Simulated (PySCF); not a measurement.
**CH6BO− ([B(OMe)H3]-): NEVPT2(6,6)/6-31G(d,p) (density fitting with def2-universal-jkfit, Cartesian functions)**

What is the vertical singlet–triplet gap of CH6BO− ([B(OMe)H3]-) at NEVPT2(6,6)/6-31G** (density fitting with def2-universal-jkfit, Cartesian functions)? Input form: a Python script.

The calculation is run with PySCF 2.14.0.

4 further runs of the same task are left out: 4 set aside as unsound or not needed.

## (1) Starting point

The species is CH6BO− (9 atoms), meant as a singlet with charge -1. SMILES: `[H][B-]([H])([H])OC`. Geometry: relaxed at GFN2-xTB.

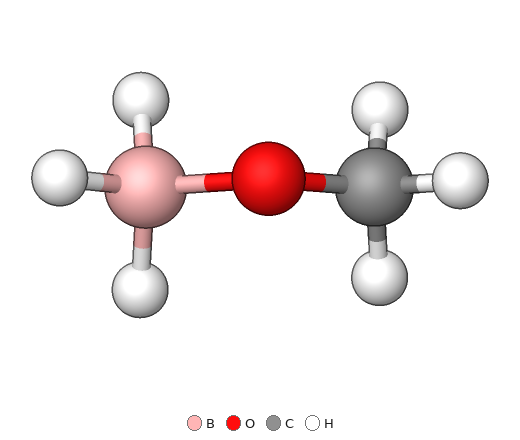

The structure, seen from a chosen angle (boron pink, oxygen red, carbon grey, hydrogen white).

## (2) The energy at NEVPT2(6,6)/6-31G(d,p) (density fitting with def2-universal-jkfit, Cartesian functions)

input.py reads:

```python
from pyscf import gto, scf, mcscf, mrpt

system = gto.M(
    atom='''
B     -0.729718     1.160859    -1.842048
O     -0.671325     1.048930     1.028748
C      0.618602    -0.987873     1.935344
H     -0.200405    -2.814388     1.304383
H      0.586099    -0.966047     4.024191
H      2.628647    -1.010474     1.329725
H      1.444979     1.267817    -2.683468
H     -1.905732     3.045142    -2.399990
H     -1.771184    -0.743966    -2.696885
''',
    basis='6-31g**',
    unit='bohr',
    verbose=4,
    cart=True,
    charge=-1,
    max_memory=1860,
)

mf = scf.RHF(system)
mf = mf.density_fit(auxbasis='def2-universal-jkfit')
mf.kernel()

cas = mcscf.CASSCF(mf, 6, 6)
cas.fix_spin_(ss=0.0)
cas.natorb = True
cas.kernel()
e_pt2 = mrpt.NEVPT(cas).kernel()
etot = cas.e_tot + e_pt2
print(f'total energy: {etot:.8f} hartree')
mf.analyze()
```

The run is started by

```
OMP_NUM_THREADS=1 python input.py
```

Output:

```text
PySCF version 2.14.0

[INPUT] num. atoms = 9
[INPUT] num. electrons = 26
[INPUT] charge = -1
[INPUT] spin (= nelec alpha-beta = 2S) = 0
[INPUT] symmetry False subgroup None
[INPUT] Mole.unit = bohr
[INPUT] Cartesian GTO integrals (6d 10f)
[INPUT] Symbol           X                Y                Z      unit          X                Y                Z       unit  Magmom
[INPUT]  1 B     -0.386150135998   0.614300127891  -0.974769823021 AA   -0.729718000000   1.160859000000  -1.842048000000 Bohr   0.0
[INPUT]  2 O     -0.355249891121   0.555069851850   0.544389997380 AA   -0.671325000000   1.048930000000   1.028748000000 Bohr   0.0
[INPUT]  3 C      0.327350081030  -0.522759878883   1.024139940091 AA    0.618602000000  -0.987873000000   1.935344000000 Bohr   0.0
[INPUT]  4 H     -0.106049758954  -1.489309992287   0.690249757911 AA   -0.200405000000  -2.814388000000   1.304383000000 Bohr   0.0
[INPUT]  5 H      0.310150234143  -0.511210057078   2.129510169589 AA    0.586099000000  -0.966047000000   4.024191000000 Bohr   0.0
[INPUT]  6 H      1.391020087953  -0.534719813027   0.703660166791 AA    2.628647000000  -1.010474000000   1.329725000000 Bohr   0.0
[INPUT]  7 H      0.764649957058   0.670899864017  -1.420030111833 AA    1.444979000000   1.267817000000  -2.683468000000 Bohr   0.0
[INPUT]  8 H     -1.008469944521   1.611419750415  -1.270020014436 AA   -1.905732000000   3.045142000000  -2.399990000000 Bohr   0.0
[INPUT]  9 H     -0.937270209146  -0.393689852899  -1.427130082472 AA   -1.771184000000  -0.743966000000  -2.696885000000 Bohr   0.0

nuclear repulsion = 75.1637742758956
number of shells = 36
number of NR pGTOs = 126
number of NR cGTOs = 75
basis = 6-31g**
ecp = {}

******** <class 'pyscf.df.df_jk.DFRHF'> ********
method = DFRHF
initial guess = minao
damping factor = 0
level_shift factor = 0
DIIS = <class 'pyscf.scf.diis.CDIIS'>
diis_start_cycle = 1
diis_space = 8
diis_damp = 0
SCF conv_tol = 1e-09
SCF conv_tol_grad = None
SCF max_cycles = 50
direct_scf = False
Set gradient conv threshold to 3.16228e-05
Initial guess from minao.
******** <class 'pyscf.df.df.DF'> ********
auxbasis = def2-universal-jkfit
init E= -140.946458868678
  HOMO = -0.306296055451655  LUMO = 0.159526211274231  gap/eV = 12.67567
cycle= 1 E= -140.816029303443  delta_E= 0.13  |g|= 0.581  |ddm|= 2.31
  HOMO = -0.0667516448914673  LUMO = 0.411447990054282  gap/eV = 13.01247
cycle= 2 E= -140.873449085863  delta_E= -0.0574  |g|= 0.357  |ddm|= 0.797
  HOMO = -0.146657244271  LUMO = 0.425504378037362  gap/eV = 15.56931
cycle= 3 E= -140.896935225125  delta_E= -0.0235  |g|= 0.0473  |ddm|= 0.287
  HOMO = -0.152977809476572  LUMO = 0.428250194711747  gap/eV = 15.81602
cycle= 4 E= -140.897673286327  delta_E= -0.000738  |g|= 0.00897  |ddm|= 0.0691
  HOMO = -0.152048848051865  LUMO = 0.427773515703328  gap/eV = 15.77777
cycle= 5 E= -140.897702316307  delta_E= -2.9e-05  |g|= 0.00257  |ddm|= 0.0127
  HOMO = -0.152073583189423  LUMO = 0.427952490656367  gap/eV = 15.78331
cycle= 6 E= -140.89770538399  delta_E= -3.07e-06  |g|= 0.000765  |ddm|= 0.00443
  HOMO = -0.152262753114723  LUMO = 0.427916362901933  gap/eV = 15.78748
cycle= 7 E= -140.89770572138  delta_E= -3.37e-07  |g|= 0.000229  |ddm|= 0.00181
  HOMO = -0.152250661896278  LUMO = 0.427950440350045  gap/eV = 15.78808
cycle= 8 E= -140.897705750677  delta_E= -2.93e-08  |g|= 4.35e-05  |ddm|= 0.000558
  HOMO = -0.152260338227515  LUMO = 0.427949472037742  gap/eV = 15.78831
cycle= 9 E= -140.897705751747  delta_E= -1.07e-09  |g|= 7.71e-06  |ddm|= 0.000117
  HOMO = -0.152259860058455  LUMO = 0.427949959227957  gap/eV = 15.78831
cycle= 10 E= -140.897705751784  delta_E= -3.67e-11  |g|= 2.17e-06  |ddm|= 2.01e-05
  HOMO = -0.152259821573462  LUMO = 0.427949986496599  gap/eV = 15.78831
Extra cycle  E= -140.897705751787  delta_E= -2.93e-12  |g|= 9.29e-07  |ddm|= 4.34e-06
converged SCF energy = -140.897705751787

******** <class 'pyscf.mcscf.df.DFCASSCF'> ********
CAS (3e+3e, 6o), ncore = 10, nvir = 59
max_cycle_macro = 50
max_cycle_micro = 4
conv_tol = 1e-07
conv_tol_grad = None
orbital rotation max_stepsize = 0.02
orbital rotation threshold for CI restart = 0.01
augmented hessian ah_max_cycle = 30
augmented hessian ah_conv_tol = 1e-12
augmented hessian ah_linear dependence = 1e-14
[... 11 lines left out ...]
sorting_mo_energy = False
[... 51 lines left out ...]
1-step CASSCF converged in  18 macro (270 JK  57 micro) steps
[... 2 lines left out ...]
Natural orbital (expansion on meta-Lowdin AOs) in CAS space
[... 94 lines left out ...]
CASSCF energy = -140.984841771560
[... 6 lines left out ...]
Natural orbital (expansion on meta-Lowdin AOs) in CAS space
[... 103 lines left out ...]
Nevpt2 Energy = -0.357141996444543
total energy: -141.34198377 hartree
[... 1 line left out ...]
Total Energy =                        -140.897705751786731
Nuclear Repulsion Energy =              75.163774275895605
One-electron Energy =                 -346.206870378255076
Two-electron Energy =                  130.145390350572740
Two-electron Coulomb Energy =          149.852076139732446
DFT Exchange-Correlation Energy =      -19.706685789159707
[... 2 lines left out ...]
MO #1   energy= -20.2995634706087  occ= 2
MO #2   energy= -11.0777633899338  occ= 2
MO #3   energy= -7.31666809642534  occ= 2
MO #4   energy= -1.10462762207915  occ= 2
MO #5   energy= -0.703353765846051 occ= 2
MO #6   energy= -0.48583818734719  occ= 2
MO #7   energy= -0.413606163259178 occ= 2
MO #8   energy= -0.39841385570988  occ= 2
MO #9   energy= -0.346391144298775 occ= 2
MO #10  energy= -0.238453876765321 occ= 2
MO #11  energy= -0.237065805522186 occ= 2
MO #12  energy= -0.184039471906543 occ= 2
MO #13  energy= -0.152259821573462 occ= 2
MO #14  energy= 0.427949986496599  occ= 0
MO #15  energy= 0.486393121583845  occ= 0
MO #16  energy= 0.511509253003867  occ= 0
MO #17  energy= 0.511918440961969  occ= 0
MO #18  energy= 0.570756177348215  occ= 0
MO #19  energy= 0.57840380023286   occ= 0
MO #20  energy= 0.594144745635132  occ= 0
MO #21  energy= 0.620605119428009  occ= 0
MO #22  energy= 0.851938386926494  occ= 0
MO #23  energy= 0.853164333079929  occ= 0
MO #24  energy= 0.966385183715304  occ= 0
MO #25  energy= 0.988845501972191  occ= 0
MO #26  energy= 0.996249591047705  occ= 0
MO #27  energy= 1.04520987603179   occ= 0
MO #28  energy= 1.16483645163924   occ= 0
MO #29  energy= 1.27275785365391   occ= 0
MO #30  energy= 1.28662360886837   occ= 0
MO #31  energy= 1.34992615969589   occ= 0
MO #32  energy= 1.36834239446058   occ= 0
MO #33  energy= 1.36850093805047   occ= 0
MO #34  energy= 1.45927956890752   occ= 0
MO #35  energy= 1.48038707589262   occ= 0
MO #36  energy= 1.49859578994476   occ= 0
MO #37  energy= 1.53774950042062   occ= 0
MO #38  energy= 1.73620904788471   occ= 0
MO #39  energy= 1.75822836017694   occ= 0
MO #40  energy= 1.80235496820152   occ= 0
MO #41  energy= 1.85869782000888   occ= 0
MO #42  energy= 2.05351921091798   occ= 0
MO #43  energy= 2.10024406555591   occ= 0
MO #44  energy= 2.25999244016942   occ= 0
MO #45  energy= 2.26062873209769   occ= 0
MO #46  energy= 2.28498899366292   occ= 0
MO #47  energy= 2.42736820890471   occ= 0
MO #48  energy= 2.47332527324687   occ= 0
MO #49  energy= 2.50669279929159   occ= 0
MO #50  energy= 2.52955136687798   occ= 0
MO #51  energy= 2.57053287849265   occ= 0
MO #52  energy= 2.5868624736435    occ= 0
MO #53  energy= 2.60621409656005   occ= 0
MO #54  energy= 2.63312009157272   occ= 0
MO #55  energy= 2.90156868838981   occ= 0
MO #56  energy= 2.95927677508748   occ= 0
MO #57  energy= 3.02633309863781   occ= 0
MO #58  energy= 3.04668493717913   occ= 0
MO #59  energy= 3.08278022735068   occ= 0
MO #60  energy= 3.1188855188307    occ= 0
MO #61  energy= 3.18367271513517   occ= 0
MO #62  energy= 3.21225830986831   occ= 0
MO #63  energy= 3.23229218238377   occ= 0
MO #64  energy= 3.38250634611951   occ= 0
MO #65  energy= 3.4702845281241    occ= 0
MO #66  energy= 3.52157774176992   occ= 0
MO #67  energy= 3.57282560981403   occ= 0
MO #68  energy= 3.69373017759346   occ= 0
MO #69  energy= 3.76568935450846   occ= 0
MO #70  energy= 3.81539743485638   occ= 0
MO #71  energy= 3.97779647830056   occ= 0
MO #72  energy= 3.99053156407754   occ= 0
MO #73  energy= 4.26535192711487   occ= 0
MO #74  energy= 4.5924368648194    occ= 0
MO #75  energy= 5.05374725570174   occ= 0
 ** Mulliken pop on meta-lowdin orthogonal AOs  **
 ** Mulliken pop  **
pop of  0  B 1s           1.99991
pop of  0  B 2s           0.81301
pop of  0  B 3s           0.00449
pop of  0  B 2px          0.88165
pop of  0  B 2py          0.89116
pop of  0  B 2pz          0.54043
pop of  0  B 3px          0.00558
pop of  0  B 3py          0.00523
pop of  0  B 3pz          0.00988
pop of  0  B 3dxx         0.00147
pop of  0  B 3dxy         0.00167
pop of  0  B 3dxz         0.00151
pop of  0  B 3dyy         0.00147
pop of  0  B 3dyz         0.00124
pop of  0  B 3dzz         0.00270
pop of  1  O 1s           2.00000
pop of  1  O 2s           1.59788
pop of  1  O 3s           0.00384
pop of  1  O 2px          1.77130
pop of  1  O 2py          1.58375
pop of  1  O 2pz          1.57534
pop of  1  O 3px          0.00680
pop of  1  O 3py          0.00464
pop of  1  O 3pz          0.00421
pop of  1  O 3dxx         0.00093
pop of  1  O 3dxy         0.00290
pop of  1  O 3dxz         0.00046
pop of  1  O 3dyy         0.00100
pop of  1  O 3dyz         0.00101
pop of  1  O 3dzz         0.00160
pop of  2  C 1s           1.99999
pop of  2  C 2s           0.98406
pop of  2  C 3s           0.00368
pop of  2  C 2px          1.01355
pop of  2  C 2py          0.93016
pop of  2  C 2pz          1.02250
pop of  2  C 3px          0.00570
pop of  2  C 3py          0.00744
pop of  2  C 3pz          0.00371
pop of  2  C 3dxx         0.00238
pop of  2  C 3dxy         0.00299
pop of  2  C 3dxz         0.00121
pop of  2  C 3dyy         0.00256
pop of  2  C 3dyz         0.00190
pop of  2  C 3dzz         0.00220
pop of  3  H 1s           0.96058
pop of  3  H 2s           0.00576
pop of  3  H 2px          0.00035
pop of  3  H 2py          0.00084
pop of  3  H 2pz          0.00027
pop of  4  H 1s           0.96296
pop of  4  H 2s           0.00500
pop of  4  H 2px          0.00004
pop of  4  H 2py          0.00007
pop of  4  H 2pz          0.00131
pop of  5  H 1s           0.96076
pop of  5  H 2s           0.00577
pop of  5  H 2px          0.00116
pop of  5  H 2py          0.00008
pop of  5  H 2pz          0.00026
pop of  6  H 1s           1.13748
pop of  6  H 2s           0.00188
pop of  6  H 2px          0.00083
pop of  6  H 2py          0.00002
pop of  6  H 2pz          0.00018
pop of  7  H 1s           1.11135
pop of  7  H 2s           0.00076
pop of  7  H 2px          0.00030
pop of  7  H 2py          0.00071
pop of  7  H 2pz          0.00009
pop of  8  H 1s           1.13722
pop of  8  H 2s           0.00188
pop of  8  H 2px          0.00022
pop of  8  H 2py          0.00061
pop of  8  H 2pz          0.00017
 ** Mulliken atomic charges  **
charge of    0B =     -0.16142
charge of    1O =     -0.55566
charge of    2C =      0.01598
charge of    3H =      0.03220
charge of    4H =      0.03063
charge of    5H =      0.03197
charge of    6H =     -0.14039
charge of    7H =     -0.11321
charge of    8H =     -0.14010

WARN: System has nonzero charge -1; the dipole moment is origin-dependent.
Location of origin: [0. 0. 0.]

Dipole moment(X, Y, Z, Debye):  1.92025, -3.04492,  2.93051
```

Wall time 30 s (1 thread of Intel Xeon Platinum 8375C at 2.90GHz (Ice Lake), shared host); peak memory 0.18 GiB.

(Part 1 of 2 ends here.)
